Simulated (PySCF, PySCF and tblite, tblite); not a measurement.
# C₇H₁₂O: conformers and averaged spectra

Aim: find the conformers of C₇H₁₂O (`CC[C@@H]1CO[C@@H]2C[C@H]12`), weigh them, and average their properties.

Computed with tblite 0.8.0 (tight binding) and PySCF 2.14.0 (DFT, with response routines of our own); each step states its level. Atoms count from 0 throughout.

## Step 1: The starting structure

20 atoms, charge 0, multiplicity 1; geometry from: MMFF94s geometry.

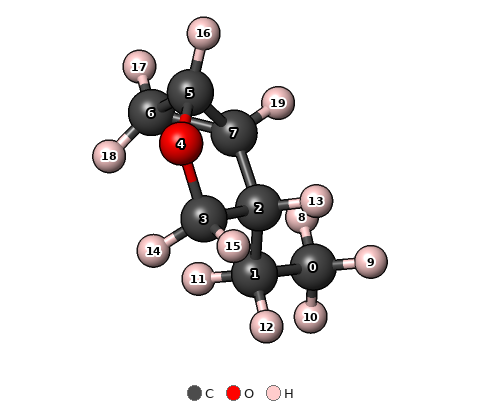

The starting geometry (carbon dark grey, oxygen red, hydrogen pink), atoms numbered.

## Step 2: GFN2-xTB relaxation, conformer 1

What the job is given:

```
{"job": {"xc": "GFN2-xTB", "basis": "xTB", "kind": "relax"}, "charge": 0, "multiplicity": 1}
C      2.456400     0.121400     0.233200
C      1.356700    -0.429700    -0.684300
C      0.048400    -0.653100     0.061200
C     -1.018000    -1.318500    -0.841000
O     -2.297000    -0.837700    -0.374700
C     -2.096300     0.419400     0.309600
C     -1.388700     1.525400    -0.431800
C     -0.617200     0.624900     0.511000
H      2.186000     1.112900     0.612800
H      2.617300    -0.537100     1.094200
H      3.385600     0.216200    -0.319400
H      1.219800     0.246000    -1.519400
H      1.702700    -1.388400    -1.076300
H      0.205900    -1.280400     0.939300
H     -0.911200    -1.050800    -1.887400
H     -0.994000    -2.414500    -0.726800
H     -2.767800     0.686300     1.118500
H     -1.578400     2.535000    -0.106900
H     -1.251800     1.424300    -1.491400
H     -0.263500     1.008900     1.457200
```

Launch:

```console
$ OMP_NUM_THREADS=1 python ens_run.py task.json out
```

One launch serves the whole session.

Log:

```text
step      E/eV     max force
  0    -684.36380    1.219
  1    -684.43006    0.771
  2    -684.46195    0.601
  3    -684.48697    0.437
  4    -684.50608    0.391
  5    -684.51917    0.283
  6    -684.52770    0.222
  7    -684.53340    0.200
  8    -684.53732    0.215
  9    -684.53987    0.143
 10    -684.54154    0.100
 11    -684.54300    0.101
 12    -684.54459    0.108
 13    -684.54613    0.110
 14    -684.54744    0.109
 15    -684.54866    0.091
 16    -684.55009    0.095
 17    -684.55165    0.118
 18    -684.55294    0.106
 19    -684.55382    0.062
 20    -684.55449    0.055
 21    -684.55510    0.067
 22    -684.55556    0.045
 23    -684.55585    0.036
 24    -684.55585    0.036
 25    -684.55598    0.033
 26    -684.55642    0.026
 27    -684.55650    0.028
 28    -684.55682    0.031
 29    -684.55699    0.031
 30    -684.55719    0.032
 31    -684.55734    0.037
 32    -684.55750    0.041
 33    -684.55765    0.034
 34    -684.55781    0.031
 35    -684.55796    0.035
 36    -684.55810    0.029
 37    -684.55823    0.030
 38    -684.55838    0.037
 39    -684.55855    0.038
 40    -684.55872    0.034
 41    -684.55889    0.035
 42    -684.55907    0.038
 43    -684.55923    0.035
 44    -684.55937    0.026
 45    -684.55948    0.029
 46    -684.55959    0.028
 47    -684.55971    0.024
 48    -684.55981    0.022
 49    -684.55986    0.012
 50    -684.55988    0.010
 51    -684.55989    0.008
 52    -684.55991    0.008
 53    -684.55992    0.007
 54    -684.55994    0.009
 55    -684.55995    0.008
 56    -684.55996    0.008
 57    -684.55996    0.006
 58    -684.55997    0.007
 59    -684.55998    0.006
 60    -684.55998    0.007
 61    -684.55999    0.008
 62    -684.56000    0.008
 63    -684.56001    0.009
 64    -684.56002    0.009
 65    -684.56004    0.008
 66    -684.56004    0.007
 67    -684.56005    0.006
 68    -684.56006    0.006
 69    -684.56007    0.007
 70    -684.56007    0.006
 71    -684.56007    0.004
 72    -684.56008    0.004
```

Relaxing gained 0.196 eV and moved the atoms by 0.10 Å on average (rms).

GFN2-xTB relaxation, conformer 2:

What the job is given:

```
{"job": {"xc": "GFN2-xTB", "basis": "xTB", "kind": "relax"}, "charge": 0, "multiplicity": 1}
C     -2.570100    -0.044500     0.188600
C     -1.208500     0.569000     0.415300
C     -0.196800     0.204700    -0.671200
C      0.108400    -1.285500    -0.783200
O      1.469400    -1.387300    -1.234000
C      2.145000    -0.141900    -0.939700
C      2.165000     0.317700     0.490100
C      1.141200     0.855200    -0.465200
H     -2.536000    -1.138300     0.204500
H     -3.275400     0.278300     0.978500
H     -2.990700     0.275600    -0.776100
H     -1.305900     1.652300     0.485700
H     -0.831900     0.238200     1.411800
H     -0.587400     0.549400    -1.646800
H      0.048400    -1.790300     0.197300
H     -0.554400    -1.802900    -1.468600
H      2.944600     0.192500    -1.592600
H      2.963100     0.973300     0.800200
H      1.859400    -0.381500     1.268800
H      1.207500     1.876500    -0.799500
```

Log:

```text
step      E/eV     max force
  0    -684.34254    1.157
  1    -684.42085    0.742
  2    -684.45277    0.627
  3    -684.47991    0.454
  4    -684.50178    0.350
  5    -684.51796    0.290
  6    -684.52642    0.183
  7    -684.53116    0.153
  8    -684.53503    0.184
  9    -684.53842    0.155
 10    -684.54085    0.124
 11    -684.54266    0.112
 12    -684.54429    0.104
 13    -684.54581    0.101
 14    -684.54712    0.102
 15    -684.54843    0.095
 16    -684.55005    0.082
 17    -684.55190    0.092
 18    -684.55335    0.095
 19    -684.55416    0.068
 20    -684.55465    0.055
 21    -684.55513    0.061
 22    -684.55557    0.048
 23    -684.55586    0.034
 24    -684.55586    0.034
 25    -684.55597    0.032
 26    -684.55623    0.026
 27    -684.55630    0.024
 28    -684.55649    0.024
 29    -684.55660    0.028
 30    -684.55678    0.032
 31    -684.55695    0.030
 32    -684.55714    0.033
 33    -684.55731    0.043
 34    -684.55749    0.047
 35    -684.55769    0.044
 36    -684.55791    0.039
 37    -684.55814    0.032
 38    -684.55838    0.031
 39    -684.55863    0.038
 40    -684.55887    0.032
 41    -684.55907    0.034
 42    -684.55925    0.035
 43    -684.55942    0.034
 44    -684.55956    0.031
 45    -684.55966    0.023
 46    -684.55972    0.019
 47    -684.55979    0.028
 48    -684.55985    0.026
 49    -684.55990    0.013
 50    -684.55993    0.010
 51    -684.55994    0.008
 52    -684.55995    0.008
 53    -684.55996    0.006
 54    -684.55997    0.006
 55    -684.55997    0.006
 56    -684.55998    0.008
 57    -684.55999    0.007
 58    -684.56000    0.006
 59    -684.56000    0.005
 60    -684.56001    0.004
```

The energy fell by 0.217 eV, and the atoms moved 0.10 Å (root mean square).

## Step 3: GFN2-xTB relaxation, conformer 3

What the job is given:

```
{"job": {"xc": "GFN2-xTB", "basis": "xTB", "kind": "relax"}, "charge": 0, "multiplicity": 1}
C      1.929300     0.895800    -0.297200
C      1.537500    -0.218000     0.651200
C      0.122500    -0.751000     0.545500
C     -0.254200    -1.386600    -0.808900
O     -1.690400    -1.278700    -0.895800
C     -2.128000    -0.176800    -0.063700
C     -1.515000     1.173800    -0.318700
C     -0.955100     0.280100     0.772400
H      1.311600     1.785500    -0.131300
H      2.960400     1.186100    -0.129400
H      1.820700     0.591600    -1.343100
H      2.235300    -1.059800     0.514800
H      1.695100     0.141500     1.694500
H     -0.015500    -1.514400     1.316400
H      0.179600    -0.876000    -1.661800
H      0.024800    -2.449700    -0.822600
H     -3.103600    -0.225100     0.396500
H     -2.083200     2.037100    -0.007700
H     -0.957700     1.319900    -1.225000
H     -1.119100     0.535300     1.810800
```

Log:

```text
step      E/eV     max force
  0    -684.27390    1.164
  1    -684.34538    0.775
  2    -684.37422    0.620
  3    -684.40146    0.445
  4    -684.42114    0.403
  5    -684.43498    0.296
  6    -684.44308    0.223
  7    -684.44872    0.192
  8    -684.45282    0.221
  9    -684.45573    0.162
 10    -684.45783    0.125
 11    -684.45965    0.120
 12    -684.46152    0.116
 13    -684.46333    0.122
 14    -684.46488    0.118
 15    -684.46632    0.098
 16    -684.46788    0.104
 17    -684.46941    0.117
 18    -684.47052    0.099
 19    -684.47115    0.054
 20    -684.47158    0.049
 21    -684.47195    0.060
 22    -684.47221    0.040
 23    -684.47237    0.028
 24    -684.47237    0.028
 25    -684.47245    0.025
 26    -684.47271    0.022
 27    -684.47277    0.024
 28    -684.47298    0.029
 29    -684.47313    0.033
 30    -684.47334    0.036
 31    -684.47353    0.037
 32    -684.47373    0.035
 33    -684.47395    0.040
 34    -684.47421    0.040
 35    -684.47450    0.054
 36    -684.47478    0.054
 37    -684.47504    0.038
 38    -684.47531    0.034
 39    -684.47558    0.033
 40    -684.47582    0.033
 41    -684.47601    0.032
 42    -684.47618    0.026
 43    -684.47635    0.027
 44    -684.47649    0.025
 45    -684.47660    0.025
 46    -684.47671    0.028
 47    -684.47687    0.035
 48    -684.47708    0.035
 49    -684.47728    0.030
 50    -684.47741    0.023
 51    -684.47750    0.025
 52    -684.47760    0.030
 53    -684.47776    0.035
 54    -684.47796    0.040
 55    -684.47812    0.027
 56    -684.47823    0.019
 57    -684.47829    0.021
 58    -684.47833    0.022
 59    -684.47838    0.021
 60    -684.47842    0.014
 61    -684.47847    0.022
 62    -684.47854    0.031
 63    -684.47864    0.033
 64    -684.47877    0.028
 65    -684.47889    0.024
 66    -684.47899    0.023
 67    -684.47907    0.021
 68    -684.47912    0.017
 69    -684.47916    0.013
 70    -684.47919    0.017
 71    -684.47922    0.014
 72    -684.47923    0.010
 73    -684.47924    0.007
 74    -684.47925    0.008
 75    -684.47926    0.008
 76    -684.47927    0.008
 77    -684.47927    0.006
 78    -684.47928    0.006
 79    -684.47928    0.009
 80    -684.47929    0.009
 81    -684.47930    0.005
 82    -684.47931    0.005
 83    -684.47931    0.005
 84    -684.47931    0.006
 85    -684.47932    0.005
 86    -684.47932    0.005
 87    -684.47933    0.005
 88    -684.47933    0.004
```

The energy fell by 0.205 eV, and the atoms moved 0.13 Å (root mean square).

## Step 4: Shieldings, conformer 1: PBE0/pcSseg-1 in cyclohexane

What the job is given:

```
{"job": {"xc": "PBE0", "basis": "pcSseg-1", "solvent": "cyclohexane", "kind": "nmr", "pop": true}, "charge": 0, "multiplicity": 1}
C      2.447115     0.144932     0.202769
C      1.341182    -0.408567    -0.687841
C      0.050358    -0.658431     0.090715
C     -1.051218    -1.300327    -0.783842
O     -2.305925    -0.813462    -0.341571
C     -2.090676     0.412945     0.291913
C     -1.296615     1.469760    -0.421279
C     -0.638809     0.589847     0.610571
H      2.156716     1.106294     0.618838
H      2.654327    -0.538122     1.023670
H      3.361703     0.281158    -0.369488
H      1.146823     0.295089    -1.499714
H      1.669598    -1.350702    -1.133498
H      0.272241    -1.309486     0.943475
H     -0.897022    -1.032934    -1.838315
H     -1.075287    -2.389390    -0.707733
H     -2.906399     0.670676     0.950478
H     -1.487407     2.496853    -0.151020
H     -1.056269     1.329208    -1.462653
H     -0.299584     1.015337     1.541991
```

Log:

```text
coarse grid: 16128 points
cycle   1  E = -348.5650552453  dE =  1.206e+00  |g| = 5.799e-01  |ddm| = 3.915e+00
cycle   2  E = -348.5316182799  dE =  3.344e-02  |g| = 7.416e-01  |ddm| = 1.089e+00
cycle   3  E = -348.6361983176  dE = -1.046e-01  |g| = 8.227e-02  |ddm| = 6.526e-01
cycle   4  E = -348.6372145766  dE = -1.016e-03  |g| = 3.649e-02  |ddm| = 8.100e-02
cycle   5  E = -348.6375053592  dE = -2.908e-04  |g| = 6.430e-03  |ddm| = 3.727e-02
cycle   6  E = -348.6375134528  dE = -8.094e-06  |g| = 2.066e-03  |ddm| = 8.292e-03
final grid: 154128 points
cycle   7  E = -348.6992605754  dE = -6.384e-05  |g| = 1.312e-02  |ddm| = 4.187e-02
cycle   8  E = -348.6992236956  dE =  3.688e-05  |g| = 1.912e-02  |ddm| = 2.563e-02
cycle   9  E = -348.6992970924  dE = -7.340e-05  |g| = 1.496e-03  |ddm| = 1.560e-02
cycle  10  E = -348.6992975540  dE = -4.616e-07  |g| = 2.645e-04  |ddm| = 1.489e-03
cycle  11  E = -348.6992975680  dE = -1.397e-08  |g| = 6.248e-05  |ddm| = 3.426e-04
cycle  12  E = -348.6992975687  dE = -7.028e-10  |g| = 2.664e-05  |ddm| = 9.123e-05
converged SCF energy = -348.6992975687

GIAO shielding tensors (ppm)
atom      isotropic    diamagn.    paramagn.     s11        s22        s33       span
  0 C      171.130     246.522     -75.393    159.983    166.012    187.395     27.412
  1 C      159.918     246.972     -87.054    145.250    161.492    173.013     27.763
  2 C      140.385     246.374    -105.989    115.210    144.811    161.134     45.924
  3 C      112.427     247.072    -134.645     66.142    105.294    165.845     99.703
  4 O      290.253     396.895    -106.642    197.388    327.624    345.747    148.360
  5 C      123.970     253.853    -129.882     69.203    103.290    199.419    130.216
  6 C      180.485     254.003     -73.518    158.258    176.751    206.446     48.188
  7 C      166.587     246.305     -79.718    131.120    154.757    213.882     82.762
  8 H       30.389      30.577      -0.187     25.392     30.580     35.196      9.804
  9 H       30.769      29.642       1.127     26.438     28.564     37.305     10.867
 10 H       30.438      27.845       2.592     25.655     27.305     38.352     12.697
 11 H       30.591      31.916      -1.325     26.126     30.716     34.932      8.805
 12 H       30.349      30.874      -0.525     24.536     29.822     36.690     12.154
 13 H       29.452      32.819      -3.367     25.527     27.468     35.360      9.833
 14 H       28.586      30.872      -2.286     24.116     28.210     33.433      9.317
 15 H       27.547      29.545      -1.998     22.529     26.919     33.193     10.664
 16 H       27.717      31.846      -4.129     21.695     25.673     35.783     14.088
 17 H       31.515      30.951       0.564     25.850     26.311     42.386     16.536
 18 H       31.045      31.762      -0.717     25.226     30.860     37.051     11.825
 19 H       30.207      32.190      -1.983     23.515     27.515     39.590     16.075
```

Run time: 39 s. Hardware: 1 thread of Arm Neoverse V1, shared host; peak memory 1 GiB.

This run: HOMO -6.67 eV, LUMO 1.49 eV; dipole 1.84 D.

## Step 5: Shieldings, conformer 2: PBE0/pcSseg-1 in cyclohexane

What the job is given:

```
{"job": {"xc": "PBE0", "basis": "pcSseg-1", "solvent": "cyclohexane", "kind": "nmr", "pop": false}, "charge": 0, "multiplicity": 1}
C     -2.556176    -0.056385     0.226888
C     -1.178307     0.557988     0.444091
C     -0.215904     0.242487    -0.699798
C      0.147294    -1.256009    -0.803197
O      1.487297    -1.352596    -1.257267
C      2.141896    -0.165255    -0.921672
C      2.060409     0.332020     0.493452
C      1.147761     0.895196    -0.565828
H     -2.493970    -1.141109     0.187080
H     -3.225160     0.219748     1.038687
H     -2.987362     0.296480    -0.707402
H     -1.275588     1.643253     0.523190
H     -0.760884     0.194987     1.385373
H     -0.666258     0.577560    -1.640796
H      0.051807    -1.737256     0.179823
H     -0.476717    -1.799720    -1.515117
H      3.025391    -0.011234    -1.522782
H      2.865133     0.960737     0.841790
H      1.650140    -0.313601     1.252686
H      1.254051     1.923387    -0.875225
```

Log:

```text
coarse grid: 16128 points
cycle   1  E = -348.5659148004  dE =  1.206e+00  |g| = 5.784e-01  |ddm| = 3.915e+00
cycle   2  E = -348.5338550713  dE =  3.206e-02  |g| = 7.366e-01  |ddm| = 1.100e+00
cycle   3  E = -348.6365680676  dE = -1.027e-01  |g| = 8.518e-02  |ddm| = 6.615e-01
cycle   4  E = -348.6376839612  dE = -1.116e-03  |g| = 3.646e-02  |ddm| = 8.476e-02
cycle   5  E = -348.6379776686  dE = -2.937e-04  |g| = 5.836e-03  |ddm| = 3.709e-02
cycle   6  E = -348.6379842245  dE = -6.556e-06  |g| = 1.866e-03  |ddm| = 7.723e-03
final grid: 154128 points
cycle   7  E = -348.6987082178  dE = -6.287e-05  |g| = 1.294e-02  |ddm| = 4.044e-02
cycle   8  E = -348.6986733641  dE =  3.485e-05  |g| = 1.874e-02  |ddm| = 2.519e-02
cycle   9  E = -348.6987440754  dE = -7.071e-05  |g| = 1.517e-03  |ddm| = 1.517e-02
cycle  10  E = -348.6987445465  dE = -4.711e-07  |g| = 2.661e-04  |ddm| = 1.538e-03
cycle  11  E = -348.6987445605  dE = -1.404e-08  |g| = 5.783e-05  |ddm| = 3.348e-04
cycle  12  E = -348.6987445612  dE = -6.287e-10  |g| = 2.402e-05  |ddm| = 8.716e-05
converged SCF energy = -348.6987445612

GIAO shielding tensors (ppm)
atom      isotropic    diamagn.    paramagn.     s11        s22        s33       span
  0 C      171.607     246.308     -74.701    160.257    166.805    187.761     27.504
  1 C      157.696     246.404     -88.708    148.118    153.101    171.869     23.751
  2 C      141.270     247.059    -105.789    116.335    144.181    163.294     46.959
  3 C      112.497     247.472    -134.974     70.383    104.728    162.382     91.999
  4 O      289.345     396.513    -107.167    199.630    321.775    346.631    147.001
  5 C      125.293     252.979    -127.686     71.033    103.534    201.311    130.279
  6 C      179.819     252.709     -72.891    157.771    175.860    205.825     48.054
  7 C      163.846     247.801     -83.955    122.019    154.236    215.283     93.264
  8 H       31.082      29.810       1.272     25.931     30.804     36.511     10.580
  9 H       30.517      27.816       2.701     25.607     27.490     38.454     12.847
 10 H       30.866      29.221       1.645     26.514     28.863     37.221     10.707
 11 H       29.858      31.361      -1.503     24.156     29.740     35.678     11.522
 12 H       30.506      31.776      -1.270     25.122     31.942     34.454      9.332
 13 H       29.460      32.804      -3.343     25.463     27.859     35.059      9.596
 14 H       28.529      31.251      -2.722     23.890     28.376     33.321      9.431
 15 H       27.471      30.182      -2.711     21.940     27.823     32.650     10.710
 16 H       27.796      31.498      -3.702     21.791     25.647     35.948     14.157
 17 H       31.534      30.446       1.087     25.855     26.351     42.395     16.539
 18 H       31.011      31.183      -0.172     24.851     31.255     36.928     12.077
 19 H       30.312      31.932      -1.620     23.661     27.175     40.101     16.440
```

Run time: 30 s. Hardware: 1 thread of Arm Neoverse V1, shared host; peak memory 1.1 GiB.

Key values: HOMO -6.66 eV, LUMO 1.49 eV; dipole 1.88 D.

## Step 6: Shieldings, conformer 3: PBE0/pcSseg-1 in cyclohexane

What the job is given:

```
{"job": {"xc": "PBE0", "basis": "pcSseg-1", "solvent": "cyclohexane", "kind": "nmr", "pop": false}, "charge": 0, "multiplicity": 1}
C      1.860537     0.967278    -0.267919
C      1.566253    -0.237251     0.618020
C      0.123750    -0.751667     0.589275
C     -0.305916    -1.406103    -0.739938
O     -1.716893    -1.295233    -0.828246
C     -2.104409    -0.177873    -0.080366
C     -1.412606     1.126884    -0.343263
C     -0.984832     0.260526     0.814831
H      1.261864     1.822150     0.033838
H      2.910701     1.236450    -0.176943
H      1.662730     0.749499    -1.314402
H      2.222725    -1.063405     0.333019
H      1.804605     0.028973     1.650530
H      0.034390    -1.502832     1.384972
H      0.164761    -0.900823    -1.592673
H     -0.055329    -2.467566    -0.790325
H     -3.145720    -0.225365     0.199961
H     -1.954020     2.029470    -0.104253
H     -0.783518     1.212048    -1.212698
H     -1.154222     0.605516     1.823545
```

Log:

```text
coarse grid: 16128 points
cycle   1  E = -348.5623383889  dE =  1.207e+00  |g| = 5.791e-01  |ddm| = 3.924e+00
cycle   2  E = -348.5284671715  dE =  3.387e-02  |g| = 7.423e-01  |ddm| = 1.099e+00
cycle   3  E = -348.6333231819  dE = -1.049e-01  |g| = 8.191e-02  |ddm| = 6.639e-01
cycle   4  E = -348.6343173085  dE = -9.941e-04  |g| = 3.674e-02  |ddm| = 8.110e-02
cycle   5  E = -348.6346095421  dE = -2.922e-04  |g| = 6.965e-03  |ddm| = 3.809e-02
cycle   6  E = -348.6346194034  dE = -9.861e-06  |g| = 1.720e-03  |ddm| = 9.247e-03
final grid: 154128 points
cycle   7  E = -348.6961866729  dE = -7.529e-05  |g| = 1.382e-02  |ddm| = 4.572e-02
cycle   8  E = -348.6961457405  dE =  4.093e-05  |g| = 2.017e-02  |ddm| = 2.630e-02
cycle   9  E = -348.6962270018  dE = -8.126e-05  |g| = 1.557e-03  |ddm| = 1.619e-02
cycle  10  E = -348.6962274915  dE = -4.898e-07  |g| = 3.294e-04  |ddm| = 1.592e-03
cycle  11  E = -348.6962275132  dE = -2.171e-08  |g| = 6.917e-05  |ddm| = 4.187e-04
cycle  12  E = -348.6962275142  dE = -9.559e-10  |g| = 2.176e-05  |ddm| = 1.118e-04
converged SCF energy = -348.6962275142

GIAO shielding tensors (ppm)
atom      isotropic    diamagn.    paramagn.     s11        s22        s33       span
  0 C      176.729     247.482     -70.753    169.918    176.586    183.684     13.766
  1 C      162.214     245.190     -82.976    147.596    167.370    171.676     24.080
  2 C      143.906     245.315    -101.409    121.554    153.531    156.633     35.078
  3 C      118.034     247.811    -129.776     71.825    107.789    174.489    102.664
  4 O      291.942     396.504    -104.562    200.766    333.273    341.789    141.023
  5 C      126.691     252.929    -126.238     70.716    103.531    205.825    135.109
  6 C      178.234     252.000     -73.766    155.729    175.931    203.040     47.311
  7 C      167.238     248.225     -80.987    129.385    155.250    217.079     87.694
  8 H       30.249      30.758      -0.509     24.960     31.071     34.716      9.756
  9 H       30.731      27.963       2.768     25.751     27.773     38.670     12.919
 10 H       30.778      30.532       0.246     26.023     30.272     36.038     10.015
 11 H       30.174      30.050       0.123     24.605     28.851     37.066     12.461
 12 H       29.766      30.219      -0.453     24.413     28.493     36.393     11.980
 13 H       29.056      31.593      -2.537     24.474     27.070     35.624     11.150
 14 H       28.232      31.241      -3.009     23.888     27.794     33.014      9.126
 15 H       27.808      29.630      -1.822     22.822     26.872     33.731     10.909
 16 H       27.867      31.614      -3.747     21.716     25.718     36.167     14.452
 17 H       31.405      30.587       0.817     26.079     26.232     41.902     15.823
 18 H       30.797      31.395      -0.598     25.216     30.616     36.559     11.343
 19 H       30.534      32.053      -1.520     24.017     26.917     40.667     16.649
```

Run time: 32 s. Hardware: 1 thread of Arm Neoverse V1, shared host; peak memory 0.98 GiB.

Key values: HOMO -6.64 eV, LUMO 1.47 eV; dipole 1.90 D.

(Continued in part 2 of 3.)
